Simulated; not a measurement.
# Ga2Sb3: single-point calculation

- system: Ga2Sb3 (5 atoms in the cell)
- method: DFT, PBE, plane waves, PAW, no spin polarisation

The structure was made by swapping elements on the sites of another compound; it need not be a known phase. Figures and captions count atoms from 1; the log counts them from 0 in places.

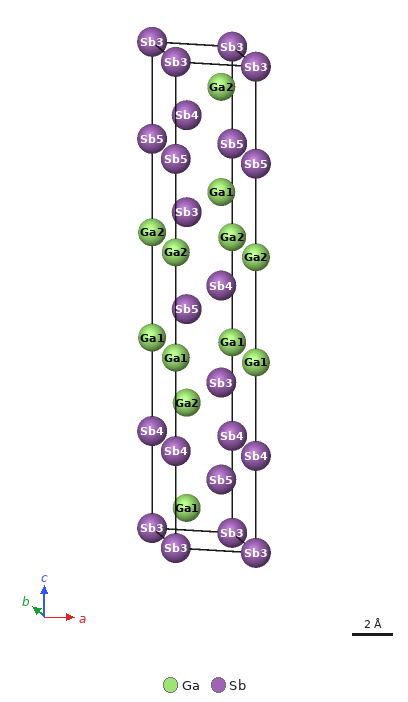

**Figure 1.** The input geometry (spheres-only view of the cell 3 times as large as that of the calculation, set on its symmetry axes, seen slightly off an axis; atoms are numbered from 1 in the order of the input).

**Input file**
```yaml
crystal:
  lattice:
    - [2.1096587089, 1.2180120234, 8.5908661797]
    - [-2.1096587089, 1.2180120234, 8.5908661797]
    - [0.0, -2.4360240469, 8.5908661797]
  atoms:
    - { symbol: Ga, position: [0.3917963983, 0.3917963983, 0.3917963983] }
    - { symbol: Ga, position: [0.6082036017, 0.6082036017, 0.6082036017] }
    - { symbol: Sb, position: [0.0, 0.0, 0.0] }
    - { symbol: Sb, position: [0.1994867154, 0.1994867154, 0.1994867154] }
    - { symbol: Sb, position: [0.8005132846, 0.8005132846, 0.8005132846] }
basis:
  ecutwfc: 420
kpoints:
  mp_grid: { grid: [12, 12, 12], shift: [0.5, 0.5, 0.5] }
hamiltonian:
  xc: pbe
scf:
  occupations: { method: methfessel_paxton, width: 0.025 }
output:
  forces: true
  eigenvalues: true
  stress: true
```

Run on 1 thread of Intel Xeon @ 2.50GHz (Skylake/Cascade Lake), 64 GiB of memory available, shared host.

Launch command:
```bash
dft run input.yaml --threads 1 --pin off --max-ram 2560MiB --backend cpu --events-out ev --progress --plain --runs-dir out
```

**What the program printed**
```
basis.fft_grid_basis auto: the FFT boxes are laid along the combinations [[1, 0, -1], [0, 1, -1], [0, 0, 1]] of the cell's own vectors, 4.219, 4.219 and 8.930 Å long. The dense box has 30×30×60 points. Along the cell's own vectors, as sized, it would have 60×60×60, 4.00 times as many. Of the 12 symmetry operations that the crystal satisfies within crystal.symmetry.tolerance (time reversal apart; of a slab, those that keep its plane) the dense box along the cell's own vectors carries 12, and the one as laid loses 8 of those. basis.fft_grid_basis: typed keeps the cell's own vectors: state it where this run's energies or levels are differenced outside the engine with another run's, or held beside a run that keeps those vectors.
Engine: dft, x86_64-unknown-linux-gnu
Pseudopotentials: kind: paw
Pseudopotential: Ga, paw, valence charge 13, recommended cutoff 420 eV (normal), Ga.paw
Pseudopotential: Sb, paw, valence charge 15, recommended cutoff 420 eV (normal), Sb.paw
Functional definition: PBE
  parameter kappa = 0.804
  parameter beta = 0.06672455060314922
  exchange = pbe_x(kappa = kappa, mu = beta*pi^2/3)
  correlation = pbe_c(beta = beta)
Crystal: 5 atoms, lattice volume = 132.450 Å³
Basis set: ecut = 420 eV, 2549 PW (Γ), FFT grids on a1−a3, a2−a3, a3, exchange–correlation on 60×60×120 points (8 copies of the dense FFT grid, shifted against one another)
Bands: 43, of which v1, the nominal top of the filled ones, is band 36 counted from 1 (35 counted from 0)
Symmetry: 12 space group operations
Space group: R-3m (ITA 166), of the structure as read, at distance tolerance 5.1e-5 Å
k-points: 182 of 1728
Non-local potential: Ga, projectors of the file, l = 0: 2, l = 1: 2, l = 2: 3, l = 3: 1
Non-local potential: Sb, projectors of the file, l = 0: 2, l = 1: 2, l = 2: 2, l = 3: 2
PAW form: soft (Blöchl's): semilocal exchange-correlation on the pseudo side does not see the compensation charge
PAW one-centre angular grid: Ga, 590 points (default); XC on 64 Gauss nodes
PAW one-centre angular grid: Sb, 590 points (default); XC on 64 Gauss nodes
Initial density: superposition of atomic densities (neutral atoms: chi_scale 0, normalization atom), corrected by the library's trained network
Initial wavefunctions: pseudopotential atomic-orbital guess
Functional: x = pbe(κ = 0.804, μ = 0.2195149727645171), c = pbe(β = 0.06672455060314922)
SCF iter   1: F=—  HF=-27019.412194 eV  |F-HF|=—  |Δ(HF+E_count)|=         —  Δρ=1.70e-3  dr2=1.03e-2  ethr=1.77e-3  ⟨swp⟩=7.2  Hψ=31319  notcnv=0  defer=9
preconditioner: auto → Kerker (q_TF=auto, 2.459 Å⁻¹)  [metal: Δε(μ)=0.015 eV  Ē_g=12.741 eV  σ=0.025 eV  W_gap=0.46  n_scr=36 (ndim 8)  ℏωp=20.7 eV  f_vac=0.001  D(μ)=1.05/eV (n_scr^D=2)]
SCF iter   2: F=—  HF=-27019.408650 eV  |F-HF|=—  |Δ(HF+E_count)|=   3.54e-3  S|Δr|=    0.00e0  Δρ=1.04e-3  dr2=4.61e-3  ethr=1.45e-5  ⟨swp⟩=2.0  Hψ=15738  notcnv=0  defer=206
SCF iter   3: F=—  HF=-27019.408147 eV  |F-HF|=—  |Δ(HF+E_count)|=   5.03e-4  S|Δr|=    0.00e0  Δρ=5.80e-4  dr2=1.02e-3  ethr=6.49e-6  ⟨swp⟩=2.6  Hψ=13477  notcnv=0  defer=206
SCF iter   4: F=—  HF=-27019.407876 eV  |F-HF|=—  |Δ(HF+E_count)|=   2.71e-4  S|Δr|=    0.00e0  Δρ=2.84e-4  dr2=2.39e-4  ethr=1.44e-6  ⟨swp⟩=2.0  Hψ=10905  notcnv=0  defer=206
SCF iter   5: F=—  HF=-27019.407832 eV  |F-HF|=—  |Δ(HF+E_count)|=   4.34e-5  S|Δr|=    0.00e0  Δρ=2.03e-4  dr2=1.02e-4  ethr=3.36e-7  ⟨swp⟩=2.4  Hψ=11866  notcnv=0  defer=206
SCF iter   6: F=—  HF=-27019.407820 eV  |F-HF|=—  |Δ(HF+E_count)|=   1.25e-5  S|Δr|=    0.00e0  Δρ=6.65e-5  dr2=8.71e-6  ethr=1.44e-7  ⟨swp⟩=2.8  Hψ=13816  notcnv=0  defer=206
SCF iter   7: F=—  HF=-27019.407818 eV  |F-HF|=—  |Δ(HF+E_count)|=   2.26e-6  S|Δr|=    0.00e0  Δρ=2.46e-5  dr2=9.01e-7  ethr=1.23e-8  ⟨swp⟩=2.0  Hψ=11116  notcnv=0  defer=206
SCF iter   8: F=-27019.407818 eV  HF=-27019.407818 eV  |F-HF|=2.40e-9  |Δ(HF+E_count)|=   1.03e-8  S|Δr|=    0.00e0  Δρ=5.02e-6  dr2=3.73e-8  ethr=1.41e-10  ⟨swp⟩=8.9  Hψ=38864  notcnv=0
SCF 1 converged in 8 iterations: F = -27019.407818 eV  dr2 = 3.73e-8
  greatest PAW one-centre occupation: 0.996 electrons in one spin orbital (limit 2), on the Sb atom at site 4 (counted from 0), in its partial waves of l = 2
```

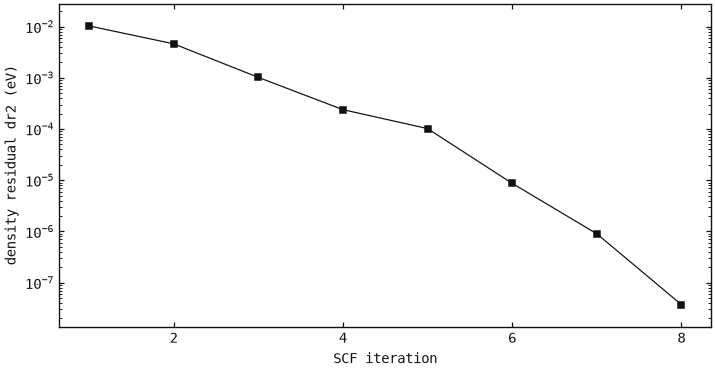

**Figure 2.** Convergence of the self-consistent field: density residual dr2 against the SCF iteration. The residual falls at every step.

```
SCF converged after 8 iterations
Stability not checked: this state was not tested for a lower state beside it, because cold or Methfessel-Paxton smearing, or corrected tetrahedra, fill the levels in a way that the test cannot read (fill_not_monotonic; see scf.lower_state_search)
Free energy (F): -27019.407818 eV
Harris-Foulkes:  -27019.407818 eV  (|F-HF|=2.40e-9)
Internal energy: -27019.407858 eV  (E = F + TS)
E sigma→0 (E₀):  -27019.407828 eV
Entropy (-TS):   0.000041 eV (0.008 meV/atom)
Fermi energy:    9.235137 eV
--- Per-component energies (eV) ---
  E_band       = -608.212471
  E_kinetic    = 848.726838
  E_local      = -8601.893110  (includes V_loc(G=0)·N_el)
  E_nonlocal   = 1931.874042
  E_hartree    = 3956.827069
  E_xc         = -552.984359
  E_vxc        = -403.594123  (∫ρ·V_xc dr)
  E_paw        = -17698.434520  (= ΣΔE_a)
  E_vpaw       = -2296.970704  (= ΣTr[D̂ρ^β])
  E_aug_tail   = -0.000228  (compensation charges beyond the density's cutoff)
  E_ewald      = -6903.523591
  E_smearing   = 0.000041  (= −TS)
  E_closure    = -0.000000  (closes the sum)
  Σ components = -27019.407818   (vs F -27019.407818, Δ=0.00e0)
--- Forces (eV/Å), atoms counted from 1 ---
  atom   1  Ga    -0.00000000     0.00000000    -0.00571013
  atom   2  Ga     0.00000000    -0.00000000     0.00571013
  atom   3  Sb    -0.00000000     0.00000000    -0.00000000
  atom   4  Sb    -0.00000000     0.00000000    -0.00872724
  atom   5  Sb     0.00000000    -0.00000000     0.00872724
  max |Σ_I F_I| component: 2.31e-18 eV/Å
--- Stress (GPa, compression-positive) ---
        0.006811       0.000000       0.000000
        0.000000       0.006811       0.000000
        0.000000       0.000000       0.003389
  P = ⅓ Tr σ = 0.0057 GPa (0.057 kbar)
--- Band table (eV; the first three rows and the last of 182) ---
  k-point 0: bands = ["-19.9207", "-19.9207", "-19.8573", "-19.8573", "-19.8485", "-19.7812", "-19.7812", "-19.7742", "-19.7263", "-19.7263", "-19.3955", "-19.3955", "-19.3900", "-19.3742", "-19.3742", "-5.5397", "-5.5397", "-5.5255", "-5.5255", "-5.5181", "-5.5130", "-5.5093", "-5.5093", "-5.4973", "-5.4973", "-2.7025", "-1.3369", "0.5461", "4.7276", "5.7711", "8.3540", "8.3540", "9.0751", "9.0751", "10.1236", "10.2636", "10.4632", "10.4632", "11.5083", "11.5083", "11.7327", "12.0021", "14.6475"]
  k-point 1: bands = ["-19.9204", "-19.9179", "-19.8571", "-19.8557", "-19.8476", "-19.7822", "-19.7815", "-19.7747", "-19.7296", "-19.7265", "-19.3957", "-19.3954", "-19.3898", "-19.3742", "-19.3738", "-5.5428", "-5.5395", "-5.5266", "-5.5252", "-5.5172", "-5.5126", "-5.5093", "-5.5086", "-5.4978", "-5.4969", "-2.6276", "-1.2824", "0.6264", "4.5615", "5.8159", "7.8028", "8.1303", "8.4546", "8.9913", "9.6109", "10.3197", "10.4172", "10.8332", "11.0676", "12.1303", "12.6426", "12.9606", "14.2168"]
  k-point 2: bands = ["-19.9193", "-19.9098", "-19.8572", "-19.8512", "-19.8441", "-19.7854", "-19.7829", "-19.7758", "-19.7389", "-19.7270", "-19.3961", "-19.3953", "-19.3892", "-19.3742", "-19.3729", "-5.5510", "-5.5392", "-5.5295", "-5.5242", "-5.5156", "-5.5118", "-5.5087", "-5.5066", "-5.4989", "-5.4960", "-2.4100", "-1.0996", "0.8146", "4.1760", "5.6742", "7.0700", "7.6685", "7.7282", "8.4470", "8.5466", "9.7156", "10.5492", "11.4545", "12.1887", "12.9497", "13.1669", "13.3019", "13.9501"]
  k-point 181: bands = ["-19.9204", "-19.9179", "-19.8571", "-19.8557", "-19.8476", "-19.7822", "-19.7815", "-19.7747", "-19.7296", "-19.7265", "-19.3957", "-19.3954", "-19.3898", "-19.3742", "-19.3738", "-5.5427", "-5.5395", "-5.5270", "-5.5253", "-5.5178", "-5.5118", "-5.5093", "-5.5086", "-5.4977", "-5.4969", "-2.4774", "-1.7050", "1.5837", "2.9694", "6.9557", "7.9124", "8.1678", "8.7931", "8.8676", "9.4021", "9.7901", "10.4930", "10.9902", "11.3477", "12.1974", "12.4301", "12.5777", "13.9034"]
```

**Results in brief**

- outcome: converged
- space group (tolerance 0.01 Å): R-3m (166)
- electrons treated: 71
- free energy: −27019.4078 eV
- Fermi energy: 9.235 eV
- gap on the k-point mesh: none (metallic)
- pressure: 0.01 GPa
- largest force (length of the vector): 0.009 eV/Å
- wall time: 55 s
- peak memory: 0.94 GiB

Settings chosen away from the usual ones: scf.occupations.method set to methfessel_paxton (from gaussian); scf.occupations.width set to 0.025 (from 0.1); kpoints.mp_grid.shift set to [0.5, 0.5, 0.5].
